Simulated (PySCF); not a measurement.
```xyz
9
charge 0, multiplicity 1
C    -1.5709   -0.0577    0.6807
C    -0.6268   -0.3923   -0.1973
O     0.7820   -0.2110    0.1622
C     1.6803   -0.3251   -0.7575
O     1.4738   -0.7617   -1.8839
H    -1.4704    0.2133    1.7147
H    -2.5547   -0.1416    0.2609
H    -0.8068   -0.8763   -1.1348
H     2.6690   -0.2655   -0.4564
```

Geometry: a frame of a GFN2-xTB molecular-dynamics simulation, not a minimum.

What structure does this define?

Formula C₃H₄O₂. SMILES: `C=COC=O`. It has no ring. Among its groups: ester, alkene. Coordination: 3 C trigonal planar; 1 O bent.

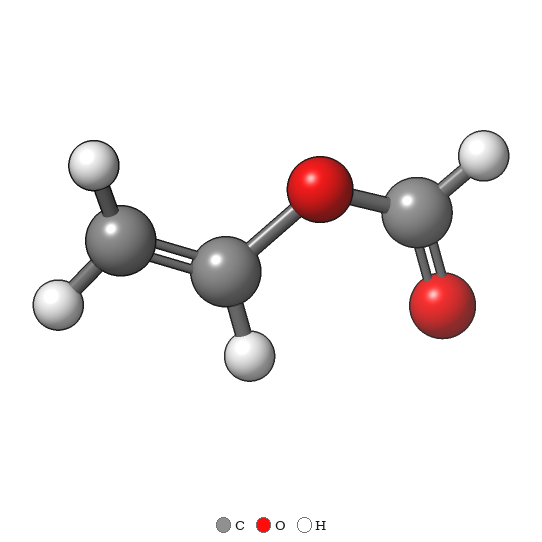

The TDDFT PBE0/def2-SVPD run behind this (9 atoms in its input) needed 14 s of wall time on one thread of Arm Neoverse N1, with a peak memory of 0.57 GiB. The host was shared, so the time is rough.
